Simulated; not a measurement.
**H-CC-F chair monolayer in a perpendicular field**

Wanted: the out-of-plane response of the H-CC-F chair monolayer. A positive field points along +c.

Main program and level: unnamed code; plane-wave DFT, PBE-D3(BJ), built-in PAW, in the first sound run; inputs show where later runs differ.

## 1. Starting point

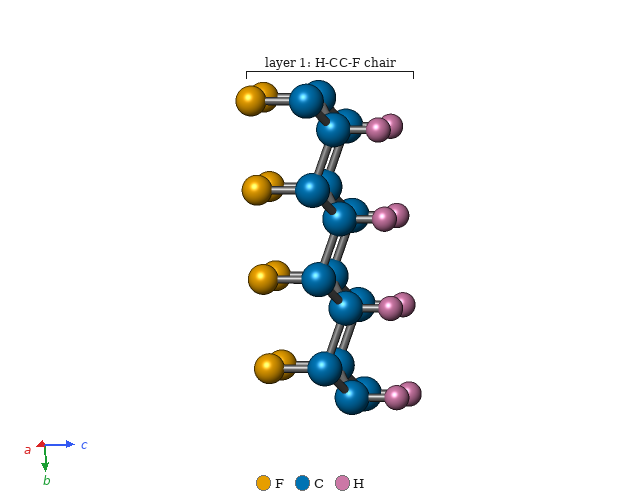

The cell as given, from the side, with the c axis across the page (fluorine orange, carbon blue, hydrogen pink). 2×4×1 cells are drawn.

The cell holds 4 atoms: 1 F, 2 C and 1 H. Its edges and angles: a = 2.508 Å, b = 2.508 Å, c = 36.807 Å, α = 90.0°, β = 90.0°, γ = 120.0°. Vacuum lies along c.

## 2. Relaxation

The starting cell is a guess, so the in-plane lattice and the atoms are relaxed first, with the slab cut off from its images along the normal.

Contents of input.yaml:

```yaml
crystal:
  lattice:
    - [2.508, 0.0, 0.0]
    - [-1.254, 2.1719917127, 0.0]
    - [0.0, 0.0, 36.8066666657]
  atoms:
    - { symbol: F, position: [0.6666666667, 0.3333333333, 0.4605143996] }
    - { symbol: C, position: [0.6666666667, 0.3333333333, 0.4966491578] }
    - { symbol: C, position: [0.3333333333, 0.6666666667, 0.5104147799] }
    - { symbol: H, position: [0.3333333333, 0.6666666667, 0.5394856004] }
  periodic: [true, true, false]
kpoints:
  mp_grid: { grid: [18, 18, 1] }
hamiltonian:
  xc: pbe
  dispersion: d3bj
scf:
  occupations: { method: fermi_dirac, width: 0.05 }
  convergence: { dr2_threshold: 1.0e-09 }
relax:
  f_tol: 0.004
  max_steps: 90
  cell: {}
output:
  write_potential: true
  write_density: true
  volumetric_format: npy
```

Command:

```
$ dft run input.yaml --threads 2 --pin off --max-ram 3072MiB --backend cpu --events-out ev --progress --plain --runs-dir out
```

Numbers of over 12 decimals in the logs are rounded to 6 here.

The program printed:

```text
Warning: relax.cell: scf.convergence.dr2_threshold = 1e-9 eV is looser than the 2.40121918001e-10 eV advised for a relaxation that steers and ends on the stress (1e-10 eV for each atom of the cell: 4, times the square of relax.cell.stress_2d_tol = 0.05 N/m over 12.9 Å (the atoms' height at the walk's start and 5 Å past either face), 3.874e-2 GPa, over a crystal's default 0.05). What an SCF threshold leaves in a stress goes as its square root, and in the free energy as the threshold itself, and one threshold admits the most on a small cell: [figures from the program's tests cut] Set scf.convergence.dr2_threshold to 2.40121918001e-10 eV or tighter. [rest of the remark cut]
Engine: dft, aarch64-unknown-linux-gnu
Pseudopotentials: kind: paw
Pseudopotential: F, paw, valence charge 7, recommended cutoff 420 eV (normal), F.paw
Pseudopotential: C, paw, valence charge 4, recommended cutoff 420 eV (normal), C.paw
Pseudopotential: H, paw, valence charge 1, recommended cutoff 420 eV (normal), H.paw
Functional definition: PBE
  parameter kappa = 0.804
  parameter beta = 0.066725
  exchange = pbe_x(kappa = kappa, mu = beta*pi^2/3)
  correlation = pbe_c(beta = beta)
Crystal: 4 atoms, lattice volume = 200.499 Å³
Basis set: ecut = 420 eV, 3945 PW (Γ), exchange–correlation on 36×36×500 points (8 copies of the dense FFT grid, shifted against one another)
Bands: 12, of which v1, the nominal top of the filled ones, is band 8 counted from 1 (7 counted from 0)
Symmetry: 6 space group operations
Space group: P3m1 (ITA 156), of the structure as read, at distance tolerance 5.9e-5 Å
k-points: 37 of 324 (time reversal used)
Non-local potential: F, projectors of the file, l = 0: 2, l = 1: 2, l = 2: 1
Non-local potential: C, projectors of the file, l = 0: 2, l = 1: 2, l = 2: 1
Non-local potential: H, projectors of the file, l = 0: 2, l = 1: 1
PAW form: soft (Blöchl's): semilocal exchange-correlation on the pseudo side does not see the compensation charge
PAW one-centre angular grid: F, 110 points (default); XC on 64 Gauss nodes
PAW one-centre angular grid: C, 110 points (default); XC on 64 Gauss nodes
PAW one-centre angular grid: H, 110 points (default); XC on 64 Gauss nodes
Initial density: superposition of atomic densities (neutral atoms: chi_scale 0, normalization atom), corrected by the library's trained network
Initial wavefunctions: pseudopotential atomic-orbital guess
Functional: x = pbe(κ = 0.804, μ = 0.219515), c = pbe(β = 0.066725)
SCF iter   1: F=—  HF=-1325.378386 eV  |F-HF|=—  |Δ(HF+E_count)|=         —  Δρ=3.68e-3  dr2=9.49e-2  ethr=1.77e-3  ⟨swp⟩=11.4  Hψ=4396  notcnv=0
preconditioner: auto → Resta (q_TF=auto, 1.790 Å⁻¹)  ε∞=1.4  [insulator: Δε(μ)=2.853 eV  Ē_g=16.975 eV  σ=0.050 eV  W_gap=1.00  n_scr=20 (ndim 8)  ℏωp=10.5 eV  f_vac=0.839  D(μ)=0.00/eV (n_scr^D=0)  ε∞_Penn≈1.4  vacuum switching on, ρ_ref=2.1e-2 e/Å³]
SCF iter   2: F=—  HF=-1325.368687 eV  |F-HF|=—  |Δ(HF+E_count)|=   9.70e-3  Δρ=4.60e-3  dr2=5.50e-2  ethr=5.93e-4  ⟨swp⟩=4.4  Hψ=1394  notcnv=0
SCF iter   3: F=—  HF=-1325.358585 eV  |F-HF|=—  |Δ(HF+E_count)|=   1.01e-2  Δρ=1.44e-3  dr2=2.70e-3  ethr=3.44e-4  ⟨swp⟩=3.7  Hψ=951  notcnv=0
SCF iter   4: F=—  HF=-1325.359161 eV  |F-HF|=—  |Δ(HF+E_count)|=   5.76e-4  Δρ=2.51e-4  dr2=9.28e-5  ethr=1.69e-5  ⟨swp⟩=4.2  Hψ=1157  notcnv=0
SCF iter   5: F=—  HF=-1325.359255 eV  |F-HF|=—  |Δ(HF+E_count)|=   9.31e-5  Δρ=7.71e-5  dr2=6.58e-6  ethr=5.80e-7  ⟨swp⟩=2.9  Hψ=1055  notcnv=0
SCF iter   6: F=—  HF=-1325.359261 eV  |F-HF|=—  |Δ(HF+E_count)|=   6.12e-6  Δρ=2.23e-5  dr2=9.65e-7  ethr=4.11e-8  ⟨swp⟩=3.0  Hψ=903  notcnv=0
SCF iter   7: F=—  HF=-1325.359212 eV  |F-HF|=—  |Δ(HF+E_count)|=   4.86e-5  Δρ=6.16e-6  dr2=6.00e-8  ethr=6.03e-9  ⟨swp⟩=2.6  Hψ=843  notcnv=0
SCF iter   8: F=—  HF=-1325.359212 eV  |F-HF|=—  |Δ(HF+E_count)|=   2.60e-8  Δρ=2.05e-6  dr2=4.33e-9  ethr=3.75e-10  ⟨swp⟩=2.7  Hψ=840  notcnv=0
SCF iter   9: F=-1325.359212 eV  HF=-1325.359212 eV  |F-HF|=1.65e-9  |Δ(HF+E_count)|=   2.21e-8  Δρ=6.06e-7  dr2=2.86e-10  ethr=6.25e-12  ⟨swp⟩=10.5  Hψ=3122  notcnv=0
SCF 1 converged in 9 iterations: F = -1325.359212 eV  dr2 = 2.86e-10
  greatest PAW one-centre occupation: 0.935 electrons in one spin orbital (limit 2), on the F atom at site 0 (counted from 0), in its partial waves of l = 0
relax step   1: F+E_penalty+E_count = -1325.35921214 eV  Δ(F+E_penalty+E_count) = +0.000e0 eV  max|allowed force component| = 1.995e0 eV/Å  Δτ_max = 0.0000 Å  P = +6.696 N/m  Ω = 200.499 Å³  fix = [c, alpha, beta]  reactions: c +0.000 N/m  (9 SCF iters, accepted)
Crystal: 4 atoms, lattice volume = 206.841 Å³
Basis set: ecut = 420 eV, 4113 PW (Γ), exchange–correlation on 36×36×500 points (8 copies of the dense FFT grid, shifted against one another)
Initial density: handed on by an earlier stage of this run
Initial wavefunctions: those handed on with the density
iter 1 solved again at ethr=1.90e-4 eV; its pass at ethr=3.10e-3 eV (dr2=3.04e-2 eV) is discarded
SCF iter   1: F=—  HF=-1325.453103 eV  |F-HF|=—  |Δ(HF+E_count)|=         —  Δρ=3.31e-3  dr2=3.22e-2  ethr=1.90e-4  ⟨swp⟩=2.1  Hψ=4440  notcnv=0
preconditioner: auto → Resta (q_TF=auto, 1.781 Å⁻¹)  ε∞=1.4  [insulator: Δε(μ)=2.310 eV  Ē_g=15.882 eV  σ=0.050 eV  W_gap=1.00  n_scr=20 (ndim 8)  ℏωp=10.3 eV  f_vac=0.845  D(μ)=0.00/eV (n_scr^D=0)  ε∞_Penn≈1.4  vacuum switching on, ρ_ref=1.8e-2 e/Å³]
SCF iter   2: F=—  HF=-1325.443890 eV  |F-HF|=—  |Δ(HF+E_count)|=   9.21e-3  Δρ=1.75e-3  dr2=4.86e-3  ethr=1.90e-4  ⟨swp⟩=2.9  Hψ=916  notcnv=0
SCF iter   3: F=—  HF=-1325.443336 eV  |F-HF|=—  |Δ(HF+E_count)|=   5.54e-4  Δρ=8.36e-4  dr2=1.76e-3  ethr=3.03e-5  ⟨swp⟩=3.4  Hψ=1070  notcnv=0
SCF iter   4: F=—  HF=-1325.443025 eV  |F-HF|=—  |Δ(HF+E_count)|=   3.11e-4  Δρ=2.87e-4  dr2=9.18e-5  ethr=1.10e-5  ⟨swp⟩=2.8  Hψ=824  notcnv=0
SCF iter   5: F=—  HF=-1325.443094 eV  |F-HF|=—  |Δ(HF+E_count)|=   6.91e-5  Δρ=7.51e-5  dr2=4.78e-6  ethr=5.74e-7  ⟨swp⟩=2.6  Hψ=853  notcnv=0
SCF iter   6: F=—  HF=-1325.443098 eV  |F-HF|=—  |Δ(HF+E_count)|=   3.84e-6  Δρ=1.64e-5  dr2=2.00e-7  ethr=2.99e-8  ⟨swp⟩=3.0  Hψ=937  notcnv=0
SCF iter   7: F=—  HF=-1325.443053 eV  |F-HF|=—  |Δ(HF+E_count)|=   4.47e-5  Δρ=4.57e-6  dr2=2.86e-8  ethr=1.25e-9  ⟨swp⟩=2.5  Hψ=817  notcnv=0
SCF iter   8: F=—  HF=-1325.443053 eV  |F-HF|=—  |Δ(HF+E_count)|=   1.10e-8  Δρ=1.45e-6  dr2=2.31e-9  ethr=1.79e-10  ⟨swp⟩=2.8  Hψ=865  notcnv=0
SCF iter   9: F=-1325.443053 eV  HF=-1325.443053 eV  |F-HF|=1.21e-10  |Δ(HF+E_count)|=   1.16e-9  Δρ=2.65e-7  dr2=5.15e-11  ethr=6.25e-12  ⟨swp⟩=9.9  Hψ=2954  notcnv=0
[...]
relax step   4: F+E_penalty+E_count = -1325.45699061 eV  Δ(F+E_penalty+E_count) = -2.270e-4 eV  max|allowed force component| = 1.056e-2 eV/Å  Δτ_max = 0.0039 Å  P = -0.084 N/m  Ω = 209.459 Å³  energy of the carried Pulay correction = -7.997e-3 eV  fix = [c, alpha, beta]  reactions: c -0.000 N/m  (7 SCF iters, accepted)
[...]
relax step   5: F+E_penalty+E_count = -1325.45709665 eV  Δ(F+E_penalty+E_count) = -1.060e-4 eV  max|allowed force component| = 3.413e-3 eV/Å  Δτ_max = 0.0003 Å  P = -0.012 N/m  Ω = 209.351 Å³  energy of the carried Pulay correction = -7.903e-3 eV  fix = [c, alpha, beta]  reactions: c -0.000 N/m  (6 SCF iters, accepted)
[...]
relax step   6: F+E_penalty+E_count = -1325.46749760 eV  Δ(F+E_penalty+E_count) = -1.040e-2 eV  max|allowed force component| = 3.270e-3 eV/Å  Δτ_max = 0.0000 Å  P = +0.354 N/m  Ω = 209.351 Å³  fix = [c, alpha, beta]  reactions: c +0.000 N/m  stress off target by 3.54e-1 N/m on what of the cell is left free  SCF on the basis re-selected at this cell (its energy is not comparable with the rows above)  (7 SCF iters)
[...]
relax step   7: F+E_penalty+E_count = -1325.46723864 eV  Δ(F+E_penalty+E_count) = +2.590e-4 eV  max|allowed force component| = 1.472e-2 eV/Å  Δτ_max = 0.0003 Å  P = +0.043 N/m  Ω = 209.822 Å³  energy of the carried Pulay correction = -4.141e-4 eV  fix = [c, alpha, beta]  reactions: c +0.000 N/m  (7 SCF iters, accepted)
[...]
relax step   8: F+E_penalty+E_count = -1325.46718902 eV  Δ(F+E_penalty+E_count) = +4.962e-5 eV  max|allowed force component| = 2.808e-4 eV/Å  Δτ_max = 0.0002 Å  P = +0.001 N/m  Ω = 209.883 Å³  energy of the carried Pulay correction = -4.681e-4 eV  fix = [c, alpha, beta]  reactions: c +0.000 N/m  (5 SCF iters, accepted)
iter 1 solved again at ethr=3.77e-7 eV; its pass at ethr=3.10e-3 eV (dr2=6.03e-5 eV) is discarded
SCF iter   1: F=—  HF=-1325.467532 eV  |F-HF|=—  |Δ(HF+E_count)|=         —  Δρ=2.05e-5  dr2=6.00e-8  ethr=3.77e-7  ⟨swp⟩=5.0  Hψ=5916  notcnv=0
eigensolver tolerance schedule: the retry pair's looser diagonalisation over-reported the residual by 1004.89 of it (diagonalisation noise at 0.14 of the residual, at the tolerance the schedule requests for it); recorded, not acted on — ethr = c·dr2/N_el stays at c = 1.0e-1
preconditioner: auto → Resta (q_TF=auto, 1.777 Å⁻¹)  ε∞=1.4  [insulator: Δε(μ)=2.598 eV  Ē_g=15.724 eV  σ=0.050 eV  W_gap=1.00  n_scr=20 (ndim 8)  ℏωp=10.3 eV  f_vac=0.843  D(μ)=0.00/eV (n_scr^D=0)  ε∞_Penn≈1.4  vacuum switching on, ρ_ref=1.8e-2 e/Å³]
SCF iter   2: F=—  HF=-1325.467623 eV  |F-HF|=—  |Δ(HF+E_count)|=   9.12e-5  Δρ=9.83e-6  dr2=1.46e-8  ethr=3.75e-10  ⟨swp⟩=3.8  Hψ=1091  notcnv=0
SCF iter   3: F=—  HF=-1325.467686 eV  |F-HF|=—  |Δ(HF+E_count)|=   6.31e-5  Δρ=3.06e-6  dr2=1.07e-8  ethr=9.13e-11  ⟨swp⟩=3.4  Hψ=1028  notcnv=0
iter 4 met the thresholds in force, and the SCF goes on: an eigenvalue changes by 25.86 meV, over its tolerance of 1.20 meV (output.eigenvalues, Limitations)
SCF iter   4: F=-1325.467696 eV  HF=-1325.467694 eV  |F-HF|=1.94e-6  |Δ(HF+E_count)|=   7.70e-6  Δρ=8.29e-7  dr2=7.49e-10  ethr=6.25e-12  ⟨swp⟩=14.9  Hψ=4388  notcnv=0
iter 5 met the thresholds in force, and the SCF goes on: an eigenvalue changes by 5.65 meV, over its tolerance of 1.01 meV (output.eigenvalues, Limitations)
SCF iter   5: F=-1325.467696 eV  HF=-1325.467696 eV  |F-HF|=1.87e-7  |Δ(HF+E_count)|=   1.75e-6  Δρ=1.61e-7  dr2=1.48e-11  ethr=4.68e-12  ⟨swp⟩=11.4  Hψ=3609  notcnv=0
Mixer restart at iter 5: flushing history
SCF iter   6: F=-1325.467696 eV  HF=-1325.467696 eV  |F-HF|=2.11e-11  |Δ(HF+E_count)|=   1.87e-7  Δρ=1.32e-7  dr2=2.72e-11  ethr=1.00e-12  ⟨swp⟩=9.3  Hψ=3226  notcnv=0
SCF 9 converged in 6 iterations: F = -1325.467696 eV  dr2 = 2.72e-11
relax step   9: F+E_penalty+E_count = -1325.46769587 eV  Δ(F+E_penalty+E_count) = -5.069e-4 eV  max|allowed force component| = 3.884e-4 eV/Å  Δτ_max = 0.0000 Å  P = +0.008 N/m  Ω = 209.883 Å³  fix = [c, alpha, beta]  reactions: c +0.000 N/m  stress off target by 8.10e-3 N/m on what of the cell is left free  SCF on the basis re-selected at this cell (its energy is not comparable with the rows above)  (6 SCF iters)
basis re-selected at this cell: Δ(F+E_penalty+E_count) = -5.069e-4 eV, ΔP = +0.007 N/m vs the last step (what re-selecting the basis moved, of the pressure what is left beyond the Pulay correction that the steps carried, after the strain that the cell walked since its last selection, with what the two solves' SCF thresholds leave and, on support functions, any second-order correction that the steps lacked; it is no m [...]
WARN: The output density's exchange-correlation potential varies sharply where the density is thin. Do not read a vacuum level from v_tot or v_xc, or from such a field of the output density. On a cell that repeats whose density bears no net charge and no dipole along the vacuum's axis use v_es (v_loc + v_h of the components); under efield.dipole_correction with no amplitude use v_es + v_field, which holds any externa [...]
SCF converged after 6 iterations
an eigenvalue changed by more than its tolerance at an iteration that met the thresholds in force, so the SCF went on 2 times, its first undamped step at iteration 5: the last check found none over its tolerance
Free energy (F): -1325.467696 eV
Harris-Foulkes:  -1325.467696 eV  (|F-HF|=2.11e-11)
Internal energy: -1325.467696 eV  (E = F + TS)
E sigma→0 (E₀):  -1325.467696 eV
Fermi energy:    -4.677514 eV
--- Per-component energies (eV) ---
  E_band       = -234.770888
  E_kinetic    = 401.546468
  E_local      = -33368.236301  (includes V_loc(G=0)·N_el)
  E_nonlocal   = 128.219932
  E_hartree    = 16458.060415
  E_xc         = -184.645146
  E_vxc        = -232.724812  (∫ρ·V_xc dr)
  E_paw        = -399.220470  (= ΣΔE_a)
  E_vpaw       = -79.697760  (= ΣTr[D̂ρ^β])
  E_aug_tail   = 0.000673  (compensation charges beyond the density's cutoff)
  E_ewald      = 15639.085417
  E_disp       = -0.278683  (pairwise vdW)
  E_smearing   = -0.000000  (= −TS)
  E_closure    = 0.000000  (closes the sum)
  Σ components = -1325.467696   (vs F -1325.467696, Δ=0.00e0)
--- Forces (eV/Å), atoms counted from 1 ---
  atom   1  F     -0.00000000    -0.00000000     0.00009289
  atom   2  C      0.00000000     0.00000000    -0.00038656
  atom   3  C      0.00000000    -0.00000000     0.00018802
  atom   4  H      0.00000000     0.00000000     0.00011284
  max |Σ_I F_I| component: 7.19e-6 eV/Å
--- 2D stress c σ (N/m, compression-positive) ---
        0.008099       0.000000      -0.000000
       -0.000000       0.008099       0.000000
       -0.000000       0.000000       0.000000
  P = ½ c Tr σ = 0.0081 N/m
--- Band table (eV; the first three rows and the last of 37) ---
  k-point 0: bands = [... 4 lower, -9.0785, -9.0785, -5.9889, -5.9889, -3.3879 (-3.3879°), -2.2563, -1.6867, -0.8612]
  k-point 1: bands = [... 4 lower, -9.2366, -9.1404, -6.2356, -6.0803, -3.2952 (-3.2951°), -2.1618, -1.5901, -0.7587]
  k-point 2: bands = [... 4 lower, -9.6688, -9.3195, -6.8321, -6.3124, -3.0286 (-3.0286°), -1.8799, -1.3060, -0.4669]
  k-point 36: bands = [... 4 lower, -12.0733, -11.9265, -9.3376, -8.4513, 2.0933, 2.4692, 4.0587, 6.1416]
  ° read free of the cell's end (the report's vacuum.weakly_bound_levels)
--- Relaxed structure (7 steps of the walk, 7 accepted, 2 SCFs on fresh bases) ---
  F+E_penalty+E_count = -1325.46769587 eV   max|allowed force component| = 3.884e-4 eV/Å   (the final SCF, on the basis selected at the relaxed cell)
  cell:  # Å, volume = 209.8832 Å³
    - [2.566022, 0.0, 0]
    - [-1.283011, 2.222240, 0]
    - [0, 0, 36.8066666657]
  atoms:
    - { symbol: F, position: [0.666667, 0.333333, 0.459811] }
    - { symbol: C, position: [0.666667, 0.333333, 0.497133] }
    - { symbol: C, position: [0.333333, 0.666667, 0.510056] }
    - { symbol: H, position: [0.333333, 0.666667, 0.540065] }
```

The job ended after 47 s (2 threads of Arm Neoverse V1, shared host; peak memory 0.46 GiB).

Step by step:

```
step  energy less that of the first step (eV)  largest force component (eV/Å)  volume (Å³)
   1                                   0.0000                          1.9950       200.50
   2                                  -0.0838                          0.9019       206.84
   3                                  -0.0976                          0.1720       209.04
   4                                  -0.0978                          0.0106       209.46
   5                                  -0.0979                          0.0034       209.35
  6*                                  -0.1083                          0.0033       209.35
   7                                  -0.1080                          0.0147       209.82
   8                                  -0.1080                          0.0003       209.88
  9*                                  -0.1085                          0.0004       209.88
```

Relaxation steps marked * repeat the geometry before them on a plane-wave basis chosen anew for their cell, so energy and pressure can jump there.

The run keeps the 6 symmetry operations that it works with, so distortions that break them were not tested.

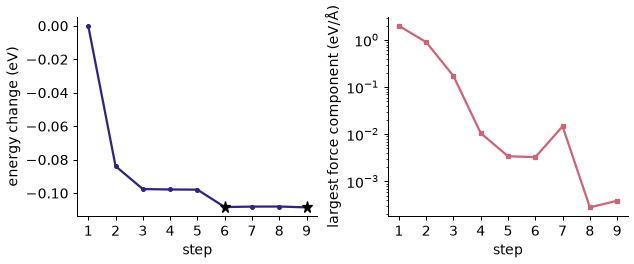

Energy and largest force along the relaxation. Stars mark steps on a basis chosen anew.

```
cell as run  before  after  change
      a (Å)   2.508  2.566  +2.3 %
      b (Å)   2.508  2.566  +2.3 %
```

The atoms that moved most (Å, along periodic axes as changes of fractional coordinates times the final cell, across vacuum about the mean position):

```
atom     dx     dy      dz  length
  F1  0.000  0.000  -0.026   0.026
  H4  0.000  0.000   0.021   0.021
  C2  0.000  0.000   0.018   0.018
  C3  0.000  0.000  -0.013   0.013
```

The relaxed structure:

```cif
data_structure
_symmetry_space_group_name_H-M 'P 1'
_symmetry_Int_Tables_number 1
_cell_length_a 2.5660
_cell_length_b 2.5660
_cell_length_c 36.8067
_cell_angle_alpha 90.000
_cell_angle_beta 90.000
_cell_angle_gamma 120.000
_cell_volume 209.88
loop_
_atom_site_label
_atom_site_type_symbol
_atom_site_fract_x
_atom_site_fract_y
_atom_site_fract_z
_atom_site_occupancy
F1 F 0.66667 0.33333 0.45981 1
C2 C 0.66667 0.33333 0.49713 1
C3 C 0.33333 0.66667 0.51006 1
H4 H 0.33333 0.66667 0.54006 1
```

This step gave:

| Item | Value |
| --- | --- |
| gap on the k-mesh | 2.601 eV |

The lattice constant a goes from 2.508 to 2.566 Å.

(Continued in part 2 of 4.)

[Logs are printed without paths, hosts, clocks, repeated set-up lines and the standing remarks that a program may print on its own settings, such as how far it seeks lower states.]

[Hosts, paths, dates, database ids (printed as entryN), source tags and the programs' standing remarks are cut or masked in the printed files.]

[Maps of the electrostatic potential energy from the program leave out the sawtooth potential of an applied field or a dipole correction, so their vacuum need not be flat; planar profiles and work functions include it.]
